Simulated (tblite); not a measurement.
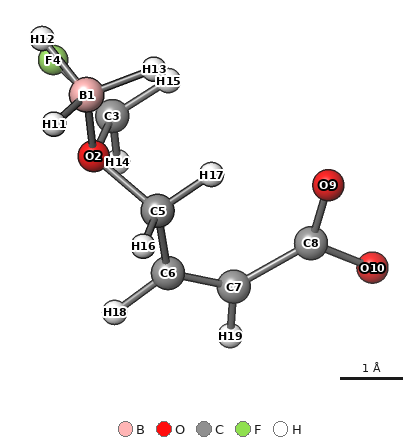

**Figure 1.** The input geometry (ball-and-stick view, seen at a tilt; atoms are numbered from 1 in the order of the input).

Run report: C5H9BFO3 (charge −1), geometry relaxation (part 1 of 2)

The run: geometry relaxation of C5H9BFO3, charge −1. Method and program: GFN2-xTB geometry optimisation, gas phase (tblite 0.8.0).

It belongs to a series of runs on one base structure; here: H on C replaced by COO-.

## Log
```
step      E/eV     max force
  0    -915.02463    7.006
  1    -915.86960    1.610
  2    -915.98340    1.024
  3    -916.06277    0.432
  4    -916.09150    0.395
  5    -916.13479    0.515
  6    -916.15840    0.426
  7    -916.17721    0.398
  8    -916.19116    0.308
  9    -916.20545    0.311
 10    -916.21701    0.243
 11    -916.22472    0.183
 12    -916.22989    0.173
 13    -916.23502    0.149
 14    -916.24020    0.157
 15    -916.24462    0.141
 16    -916.24784    0.123
 17    -916.25023    0.103
 18    -916.25222    0.108
 19    -916.25400    0.113
 20    -916.25584    0.105
 21    -916.25798    0.128
 22    -916.26035    0.129
 23    -916.26283    0.134
 24    -916.26558    0.129
 25    -916.26903    0.153
 26    -916.27364    0.175
 27    -916.27879    0.194
 28    -916.28342    0.169
 29    -916.28887    0.174
 30    -916.29536    0.234
 31    -916.30166    0.239
 32    -916.30725    0.235
 33    -916.31262    0.161
 34    -916.31679    0.347
 35    -916.32314    0.272
 36    -916.32873    0.185
 37    -916.33638    0.237
 38    -916.33978    0.225
 39    -916.34730    0.237
 40    -916.36091    0.416
 41    -916.37413    0.294
 42    -916.38423    0.382
 43    -916.40253    0.326
 44    -916.41071    0.211
 45    -916.41722    0.278
 46    -916.42301    0.221
 47    -916.43180    0.185
 48    -916.43648    0.156
 49    -916.44160    0.159
 50    -916.44530    0.143
 51    -916.44949    0.136
 52    -916.45324    0.143
 53    -916.45650    0.124
 54    -916.45924    0.131
 55    -916.46190    0.120
 56    -916.46525    0.114
 57    -916.46856    0.118
 58    -916.47160    0.135
 59    -916.47439    0.160
 60    -916.47705    0.157
 61    -916.47939    0.133
 62    -916.48150    0.106
 63    -916.48351    0.136
 64    -916.48585    0.160
 65    -916.48848    0.135
 66    -916.49049    0.092
 67    -916.49186    0.085
 68    -916.49282    0.070
 69    -916.49351    0.054
 70    -916.49401    0.056
 71    -916.49440    0.049
 72    -916.49480    0.049
 73    -916.49524    0.053
 74    -916.49574    0.054
 75    -916.49622    0.050
 76    -916.49663    0.056
 77    -916.49698    0.045
 78    -916.49728    0.050
 79    -916.49760    0.045
 80    -916.49802    0.057
 81    -916.49860    0.068
 82    -916.49930    0.075
 83    -916.49992    0.054
 84    -916.50041    0.051
 85    -916.50081    0.059
 86    -916.50127    0.058
 87    -916.50179    0.069
 88    -916.50234    0.072
 89    -916.50291    0.074
 90    -916.50358    0.071
 91    -916.50438    0.065
 92    -916.50527    0.091
 93    -916.50609    0.119
 94    -916.50659    0.123
 95    -916.50727    0.085
 96    -916.50786    0.087
 97    -916.50899    0.112
 98    -916.50968    0.124
 99    -916.51049    0.092
100    -916.51097    0.056
101    -916.51136    0.066
102    -916.51162    0.042
103    -916.51189    0.078
104    -916.51215    0.060
105    -916.51243    0.035
106    -916.51262    0.029
107    -916.51283    0.034
108    -916.51297    0.035
109    -916.51313    0.030
110    -916.51331    0.026
111    -916.51347    0.026
112    -916.51360    0.024
113    -916.51373    0.032
114    -916.51390    0.035
115    -916.51414    0.040
116    -916.51440    0.037
117    -916.51461    0.027
118    -916.51472    0.017
119    -916.51477    0.017
120    -916.51481    0.013
121    -916.51486    0.017
122    -916.51492    0.017
123    -916.51498    0.016
124    -916.51504    0.016
125    -916.51511    0.018
126    -916.51518    0.022
127    -916.51526    0.024
128    -916.51536    0.027
129    -916.51549    0.025
130    -916.51562    0.023
131    -916.51573    0.021
132    -916.51579    0.015
133    -916.51584    0.014
134    -916.51588    0.011
135    -916.51591    0.011
136    -916.51593    0.009
```

## Trajectory as extended XYZ (Å, eV, eV/Å), 25 of the 137 frames kept, from step=0 to step=136
```
19
Properties=species:S:1:pos:R:3:forces:R:3 step=0 energy=-915.02463
B    -2.0200   -0.9141   -1.0081   -2.0470  -1.8940  -1.1770
O    -1.1951    0.2010   -0.5333   -0.7880   1.7730   0.4570
C    -1.2829    0.2490    0.8508   -0.3420   0.2760   1.0060
F    -2.5729    0.4501    1.3107    0.8930   0.2190  -0.4880
C     0.1489    0.0003   -0.8666    0.8730  -0.1640  -1.6450
C     1.0217    1.0803   -0.4002   -0.3700   1.3250  -0.3080
C     2.0434    0.9711    0.4126    0.8680   1.0300   0.5390
C     2.5394   -0.2386    1.0357    4.9300  -2.5440   4.2790
O     2.0783   -1.3966    0.8952   -0.7940   1.1110  -0.7450
O     3.6338   -0.1190    1.8727   -3.8600   0.7380  -3.1320
H    -2.2014   -0.8175   -2.1939    0.4490   0.0870  -0.0980
H    -3.1362   -0.8887   -0.5358    0.3210   0.1470   0.1240
H    -1.4758   -1.9413   -0.7133   -0.0640  -0.2090  -0.0780
H    -0.6661    1.0943    1.2254   -0.2590  -0.3480   0.0730
H    -0.9742   -0.7268    1.2383    0.1780  -0.0470   0.4000
H     0.2610    0.0009   -1.9800   -0.5990  -0.2240   0.4840
H     0.4192   -0.9783   -0.5057    0.7260  -0.4720   0.3370
H     0.7903    2.0887   -0.7753   -0.1830  -0.3380  -0.0590
H     2.5786    1.8946    0.6632    0.0680  -0.4670   0.0300
19
Properties=species:S:1:pos:R:3:forces:R:3 step=6 energy=-916.15840
B    -2.1379   -1.0316   -1.0856    0.0770   0.2240   0.0640
O    -1.2080    0.2396   -0.5155   -0.0610  -0.1620   0.1160
C    -1.2710    0.2543    0.8780   -0.0200   0.0190   0.2760
F    -2.5430    0.5024    1.2934    0.1270   0.0420  -0.0540
C     0.1737    0.0169   -0.8941    0.1540  -0.0470  -0.0730
C     1.0547    1.1248   -0.4029   -0.2850   0.0830  -0.2710
C     2.0731    0.9903    0.4324    0.0690   0.1850  -0.0590
C     2.6248   -0.3014    1.1144   -0.3380  -0.1550  -0.2080
O     2.0228   -1.3630    0.8610    0.2310   0.2950   0.1780
O     3.5987   -0.0875    1.8419    0.0070  -0.1530   0.0360
H    -2.1623   -0.8236   -2.2638   -0.0780  -0.1290   0.1700
H    -3.1807   -0.8939   -0.5179    0.0970  -0.1250  -0.3290
H    -1.5115   -1.9878   -0.7422   -0.2490  -0.1180  -0.1730
H    -0.6581    1.0772    1.2801    0.0620  -0.0880  -0.0450
H    -0.9506   -0.7170    1.2913   -0.0820   0.0950   0.0560
H     0.1712   -0.0304   -1.9896   -0.0740   0.0340   0.1290
H     0.5097   -0.9449   -0.4867    0.1560   0.0690   0.0440
H     0.7545    2.1005   -0.7997    0.1480  -0.0040   0.0840
H     2.6302    1.8843    0.6980    0.0600  -0.0670   0.0590
19
Properties=species:S:1:pos:R:3:forces:R:3 step=11 energy=-916.22472
B    -2.1362   -1.0296   -1.0916    0.0150  -0.1020  -0.0180
O    -1.1997    0.2025   -0.4814    0.0880  -0.0620  -0.0190
C    -1.2606    0.2511    0.9116    0.0190  -0.0550  -0.0330
F    -2.5294    0.5406    1.2922   -0.0060   0.0270   0.0800
C     0.1854    0.0189   -0.8912    0.0250   0.0540   0.0530
C     1.0537    1.1506   -0.4262    0.0550   0.0330   0.0770
C     2.0766    1.0127    0.4121    0.0280  -0.0860   0.0360
C     2.6098   -0.2903    1.1040   -0.0630   0.0150  -0.0460
O     2.0052   -1.3476    0.8689   -0.0910  -0.0110  -0.0180
O     3.5863   -0.1004    1.8367   -0.0410   0.0780  -0.0460
H    -2.1658   -0.8478   -2.2634    0.0610   0.1330  -0.0840
H    -3.1981   -0.9199   -0.5852   -0.1050   0.0990   0.0300
H    -1.5881   -2.0395   -0.7961    0.0510  -0.1090   0.0400
H    -0.6246    1.0629    1.2948    0.0570  -0.0140  -0.0400
H    -0.9617   -0.7114    1.3455   -0.0860  -0.0830   0.1390
H     0.1229   -0.0368   -1.9812    0.0940   0.0040   0.0530
H     0.5867   -0.9154   -0.4706   -0.0270   0.0350  -0.0360
H     0.7664    2.1322   -0.8051    0.0240   0.0270  -0.0410
H     2.6613    1.8763    0.7189   -0.0950   0.0150  -0.1270
19
Properties=species:S:1:pos:R:3:forces:R:3 step=17 energy=-916.25023
B    -2.1410   -1.0551   -1.1039    0.0380   0.0330   0.0110
O    -1.1901    0.1593   -0.4579   -0.0180   0.0090  -0.0130
C    -1.2514    0.2295    0.9339   -0.0110  -0.0300  -0.0320
F    -2.5109    0.5689    1.3104   -0.0350   0.0500   0.0060
C     0.1959    0.0272   -0.8803   -0.0840  -0.0600  -0.0030
C     1.0493    1.1696   -0.4279   -0.0160  -0.0140   0.0120
C     2.0741    1.0184    0.4009   -0.0040   0.0110   0.0310
C     2.5847   -0.2821    1.0926    0.0260  -0.0010   0.0460
O     1.9714   -1.3388    0.8732   -0.0660   0.0160  -0.0140
O     3.5657   -0.0937    1.8198    0.0490   0.0150   0.0320
H    -2.1395   -0.8190   -2.2722    0.0670  -0.0050   0.0260
H    -3.2141   -0.9016   -0.6178    0.0410   0.0040   0.0200
H    -1.6187   -2.0883   -0.8143   -0.0490   0.0720  -0.0230
H    -0.5899    1.0352    1.2871    0.0540  -0.0670   0.0400
H    -1.0007   -0.7275    1.4105    0.0080  -0.0640   0.0000
H     0.1384   -0.0317   -1.9666   -0.0070   0.0140  -0.0750
H     0.6216   -0.8968   -0.4681    0.0220  -0.0480   0.0280
H     0.7865    2.1521   -0.8169   -0.0630   0.0280  -0.0630
H     2.6588    1.8836    0.6900    0.0480   0.0360  -0.0270
19
Properties=species:S:1:pos:R:3:forces:R:3 step=23 energy=-916.26283
B    -2.1287   -1.0377   -1.1030   -0.0540  -0.0540  -0.0330
O    -1.1893    0.1394   -0.4482    0.0130   0.0490   0.0580
C    -1.2511    0.2014    0.9438    0.0480   0.0050   0.0440
F    -2.4972    0.6024    1.3190    0.0940  -0.0280  -0.0300
C     0.1937    0.0193   -0.8787    0.0090   0.0080   0.0170
C     1.0375    1.1731   -0.4267    0.0090  -0.0240  -0.0800
C     2.0656    1.0336    0.4024    0.0070   0.0480  -0.0720
C     2.5728   -0.2679    1.1025   -0.0240   0.0200  -0.0180
O     1.9379   -1.3138    0.8869    0.0360  -0.0040   0.0910
O     3.5650   -0.0925    1.8174   -0.0330   0.0140  -0.0250
H    -2.0905   -0.7996   -2.2715   -0.0500   0.0030   0.0240
H    -3.2069   -0.8815   -0.6231    0.0320   0.0360  -0.0660
H    -1.6438   -2.0903   -0.8247    0.0300   0.0200   0.0250
H    -0.5486    0.9710    1.3000    0.0090  -0.0360   0.0410
H    -1.0352   -0.7640    1.4274   -0.0940  -0.0150  -0.0950
H     0.1417   -0.0259   -1.9699   -0.0410  -0.0220   0.0700
H     0.6300   -0.9021   -0.4657   -0.0140   0.0090  -0.0360
H     0.7679    2.1452   -0.8477    0.0260  -0.0520   0.0410
H     2.6692    1.8989    0.6522   -0.0040   0.0230   0.0440
19
Properties=species:S:1:pos:R:3:forces:R:3 step=28 energy=-916.28342
B    -2.1185   -1.0205   -1.1134    0.0150   0.0660   0.0200
O    -1.1685    0.1305   -0.4126   -0.0200  -0.0750  -0.0670
C    -1.2263    0.1442    0.9759   -0.0540  -0.0320  -0.0360
F    -2.4318    0.6677    1.3301   -0.0190   0.0510   0.1350
C     0.1981    0.0091   -0.8674    0.0200  -0.0290  -0.0960
C     1.0380    1.1734   -0.4550    0.0070   0.0220   0.0100
C     2.0668    1.0696    0.3764    0.0160  -0.0980  -0.0210
C     2.5437   -0.2262    1.1149    0.0570   0.0040   0.0160
O     1.8739   -1.2615    0.9626   -0.0140   0.0620   0.0450
O     3.5556   -0.0623    1.8027    0.0690   0.0880   0.0260
H    -2.0276   -0.7652   -2.2710   -0.0840  -0.0140  -0.0740
H    -3.1983   -0.8227   -0.6696   -0.1050   0.0140  -0.0010
H    -1.6778   -2.0900   -0.8323    0.0500   0.0110   0.0470
H    -0.4483    0.8185    1.3669   -0.0240  -0.1150   0.0640
H    -1.1525   -0.8629    1.4100    0.0170   0.0250   0.0040
H     0.1062   -0.0352   -1.9501    0.0380  -0.0320  -0.1620
H     0.6433   -0.9128   -0.4770    0.0090  -0.0330   0.0570
H     0.7338    2.1185   -0.9007    0.1010   0.1340   0.0030
H     2.6805    1.9371    0.6020   -0.0800  -0.0490   0.0330
19
Properties=species:S:1:pos:R:3:forces:R:3 step=34 energy=-916.31679
B    -2.1170   -0.9741   -1.1226   -0.0770  -0.1030  -0.0710
O    -1.1495    0.1170   -0.3929   -0.0380   0.0400   0.0360
C    -1.2156    0.0596    1.0001    0.0410  -0.0220   0.0450
F    -2.3361    0.7512    1.3932    0.2810  -0.1930  -0.0670
C     0.2108   -0.0060   -0.8930   -0.1830  -0.0140   0.0810
C     1.0412    1.1704   -0.5027    0.0700  -0.0320   0.0090
C     2.0670    1.0834    0.3332   -0.0210  -0.0080   0.1030
C     2.5339   -0.1645    1.1434   -0.0550  -0.0800   0.0460
O     1.8078   -1.1744    1.0982    0.0680   0.0650   0.0510
O     3.5717    0.0152    1.7888    0.0140   0.0150  -0.0450
H    -2.0019   -0.7366   -2.2909   -0.0530  -0.0390   0.1010
H    -3.2171   -0.7454   -0.7234    0.0820  -0.0280   0.0350
H    -1.6974   -2.0570   -0.8153   -0.1260   0.1150  -0.0660
H    -0.3459    0.5632    1.4605   -0.1460  -0.1090  -0.1670
H    -1.3020   -0.9788    1.3693   -0.0650   0.2330  -0.0700
H     0.0883   -0.0713   -1.9761    0.0480  -0.0040   0.0420
H     0.6496   -0.9236   -0.4844    0.0810   0.0290  -0.0270
H     0.7493    2.1173   -0.9518    0.0210   0.0440  -0.0590
H     2.6532    1.9639    0.5589    0.0570   0.0920   0.0190
19
Properties=species:S:1:pos:R:3:forces:R:3 step=40 energy=-916.36091
B    -2.1548   -0.9297   -1.1539   -0.0300  -0.0900   0.0090
O    -1.1340    0.0615   -0.3674    0.1320  -0.0140   0.1310
C    -1.1817   -0.0847    1.0172   -0.0570   0.0260   0.2840
F    -2.0971    0.8330    1.4912    0.2380  -0.1060  -0.0390
C     0.2148   -0.0113   -0.8924    0.1540  -0.0080  -0.0760
C     1.0479    1.1868   -0.5494   -0.0730   0.0060   0.0540
C     2.0374    1.1405    0.3357   -0.0660   0.0780  -0.0380
C     2.4996   -0.0638    1.2160    0.0120   0.0060   0.0210
O     1.7144   -1.0290    1.3199    0.1910   0.2880   0.0080
O     3.6069    0.1097    1.7390   -0.1530  -0.1440  -0.0690
H    -1.9781   -0.7028   -2.3099   -0.1180   0.0480  -0.0080
H    -3.2460   -0.6477   -0.7723    0.0300   0.0830   0.0010
H    -1.8335   -2.0351   -0.8500   -0.0070  -0.1570  -0.0330
H    -0.2011    0.1308    1.4921   -0.3310  -0.0850  -0.2380
H    -1.5573   -1.0782    1.3338    0.1380   0.2660  -0.2070
H     0.0867   -0.1148   -1.9713   -0.0060   0.0910   0.0020
H     0.7169   -0.8986   -0.4963   -0.0690  -0.0900   0.0760
H     0.8056    2.1152   -1.0745    0.0160  -0.1880   0.0200
H     2.6438    2.0275    0.4851   -0.0020  -0.0120   0.1010
19
Properties=species:S:1:pos:R:3:forces:R:3 step=45 energy=-916.41722
B    -2.2088   -0.9135   -1.1724    0.0930   0.0690   0.0740
O    -1.1094    0.0276   -0.3661   -0.1180  -0.0750  -0.1180
C    -1.1640   -0.1939    1.0115    0.0700   0.1650  -0.0520
F    -1.8493    0.8606    1.5825    0.1600  -0.2190  -0.0620
C     0.2399   -0.0250   -0.8921   -0.0230  -0.0260   0.0090
C     1.0527    1.1900   -0.5550    0.1520  -0.0620  -0.0470
C     1.9987    1.2112    0.3784    0.1280  -0.0560   0.0220
C     2.4890    0.0439    1.2917    0.0240  -0.0080  -0.0310
O     1.6833   -0.8787    1.5267   -0.0600   0.1510  -0.0420
O     3.6550    0.1672    1.6802   -0.1250   0.0250  -0.1100
H    -2.0562   -0.6761   -2.3255    0.0140   0.0480  -0.0450
H    -3.2639   -0.5508   -0.7598    0.0220   0.0160   0.0110
H    -1.9512   -2.0431   -0.8837   -0.0010  -0.0330  -0.0600
H    -0.1356   -0.2283    1.4307   -0.2130  -0.0710   0.1040
H    -1.7406   -1.1070    1.2086    0.0520   0.1530   0.2080
H     0.1080   -0.1215   -1.9715    0.0370   0.0180   0.0110
H     0.7394   -0.9103   -0.4879    0.0010  -0.0610  -0.0380
H     0.8789    2.0642   -1.1835   -0.0910  -0.0710   0.0840
H     2.6242    2.0926    0.4795   -0.1210   0.0360   0.0840
19
Properties=species:S:1:pos:R:3:forces:R:3 step=51 energy=-916.44949
B    -2.2020   -0.9064   -1.1785   -0.0200   0.0500   0.0080
O    -1.0977   -0.0059   -0.3691    0.0190  -0.0620   0.0930
C    -1.1516   -0.2202    1.0098   -0.0060   0.0420   0.1060
F    -1.7621    0.8692    1.5905    0.0490   0.0160  -0.0330
C     0.2531   -0.0488   -0.8915    0.0240  -0.0180  -0.0090
C     1.0648    1.1698   -0.5634   -0.0280   0.0580   0.0410
C     2.0011    1.2354    0.3747   -0.0010  -0.0620   0.0980
C     2.4746    0.0802    1.2918   -0.0170  -0.0300  -0.0300
O     1.6391   -0.8053    1.5681    0.0730   0.0220   0.0460
O     3.6543    0.1661    1.6420    0.0230  -0.0310  -0.0090
H    -2.0526   -0.6429   -2.3276    0.0300   0.0240  -0.0540
H    -3.2466   -0.5180   -0.7585    0.0040  -0.0200   0.0110
H    -1.9933   -2.0582   -0.9284    0.0460   0.0470  -0.0200
H    -0.1355   -0.3311    1.4440   -0.0140   0.0570  -0.0240
H    -1.7788   -1.0856    1.2495   -0.0440   0.0290  -0.0280
H     0.1243   -0.1157   -1.9710   -0.0030  -0.1100  -0.0800
H     0.7475   -0.9400   -0.4986    0.0510  -0.0680  -0.0550
H     0.8577    2.0299   -1.1925   -0.0650   0.0840  -0.0210
H     2.5939    2.1368    0.5011   -0.1220  -0.0270  -0.0390
19
Properties=species:S:1:pos:R:3:forces:R:3 step=57 energy=-916.46856
B    -2.1946   -0.8835   -1.1875   -0.0320  -0.0660  -0.0080
O    -1.0772   -0.0391   -0.3570    0.0490   0.0620  -0.0740
C    -1.1418   -0.2290    1.0260   -0.0220  -0.0370  -0.1100
F    -1.6927    0.8980    1.5890   -0.0160   0.0730  -0.0110
C     0.2659   -0.0804   -0.9002    0.0650  -0.0210  -0.0220
C     1.0551    1.1556   -0.5696   -0.0790  -0.0280   0.0360
C     1.9778    1.2359    0.3816   -0.0320   0.0080  -0.0490
C     2.4778    0.0907    1.2954    0.0040   0.0080   0.0450
O     1.6352   -0.7667    1.6276    0.0410  -0.0970   0.0480
O     3.6706    0.1588    1.6035   -0.0200   0.0110  -0.0830
H    -2.0439   -0.6050   -2.3393    0.0020   0.0450   0.0900
H    -3.2379   -0.4996   -0.7530    0.0540  -0.0220  -0.0310
H    -1.9903   -2.0431   -0.9650   -0.0150   0.0160  -0.0280
H    -0.1326   -0.3764    1.4610    0.0670   0.0100  -0.0020
H    -1.8214   -1.0554    1.2617   -0.0020   0.0290   0.0280
H     0.1285   -0.1639   -1.9805   -0.0410   0.0250   0.0150
H     0.7769   -0.9769   -0.5356    0.0010   0.0370   0.0880
H     0.8136    2.0252   -1.1803   -0.0220  -0.0630   0.0390
H     2.5212    2.1640    0.5147   -0.0010   0.0110   0.0290
19
Properties=species:S:1:pos:R:3:forces:R:3 step=62 energy=-916.48150
B    -2.1889   -0.8866   -1.1946    0.0270   0.0430  -0.0070
O    -1.0628   -0.0593   -0.3671   -0.0210  -0.0470   0.0300
C    -1.1323   -0.2146    1.0161    0.0520   0.0210   0.0370
F    -1.6459    0.9411    1.5648    0.0080   0.0580  -0.0830
C     0.2817   -0.1102   -0.9050   -0.0620   0.0190   0.0330
C     1.0334    1.1374   -0.5571    0.0250   0.0070  -0.0460
C     1.9474    1.2329    0.3993   -0.0460   0.0010   0.0320
C     2.4782    0.0861    1.2985   -0.0060  -0.0400  -0.0430
O     1.6535   -0.7714    1.6730   -0.0320   0.0240  -0.0180
O     3.6849    0.1486    1.5404    0.0930   0.0280  -0.0210
H    -2.0394   -0.5572   -2.3278   -0.0110  -0.0130  -0.0670
H    -3.2205   -0.5008   -0.7482   -0.0590  -0.0270   0.0330
H    -1.9910   -2.0503   -1.0108    0.0030  -0.0270  -0.0060
H    -0.1247   -0.3767    1.4533    0.0440  -0.0210   0.0190
H    -1.8378   -1.0071    1.2820   -0.0080  -0.0410  -0.0150
H     0.1286   -0.1920   -1.9838    0.0890  -0.0090   0.0320
H     0.8097   -0.9933   -0.5298   -0.1000   0.0100   0.0350
H     0.7586    2.0035   -1.1530    0.0010   0.0420  -0.0160
H     2.4575    2.1789    0.5423    0.0050  -0.0290   0.0710
19
Properties=species:S:1:pos:R:3:forces:R:3 step=68 energy=-916.49282
B    -2.1926   -0.8916   -1.2074   -0.0040  -0.0020  -0.0060
O    -1.0584   -0.0855   -0.3743   -0.0180   0.0240  -0.0120
C    -1.1165   -0.1961    1.0106   -0.0100   0.0410   0.0070
F    -1.5974    0.9958    1.5114    0.0090   0.0260   0.0190
C     0.2868   -0.1261   -0.9002    0.0140   0.0110  -0.0060
C     1.0193    1.1325   -0.5505   -0.0020   0.0310   0.0550
C     1.9138    1.2291    0.4237    0.0580   0.0110   0.0370
C     2.4873    0.0742    1.2867   -0.0140   0.0400  -0.0070
O     1.6773   -0.7765    1.7038   -0.0180  -0.0300  -0.0170
O     3.7061    0.1417    1.4641   -0.0200  -0.0360  -0.0370
H    -2.0567   -0.5286   -2.3353   -0.0150  -0.0300   0.0070
H    -3.2235   -0.5259   -0.7361   -0.0010  -0.0200   0.0050
H    -1.9947   -2.0627   -1.0604    0.0180   0.0160  -0.0050
H    -0.1092   -0.3693    1.4503   -0.0190  -0.0060   0.0080
H    -1.8422   -0.9595    1.3039   -0.0250  -0.0430   0.0180
H     0.1599   -0.2220   -1.9785    0.0220  -0.0270  -0.0480
H     0.8050   -1.0018   -0.5004    0.0250  -0.0190   0.0010
H     0.7229    2.0042   -1.1298    0.0120  -0.0110  -0.0050
H     2.4032    2.1774    0.6111   -0.0100   0.0240  -0.0130
```

The GFN2-xTB geometry optimisation behind this (19 atoms in its input) took 4.2 s (wall time) on one thread of Intel Xeon at 2.5 GHz, with a peak memory of 0.18 GiB. The host was shared with other jobs.
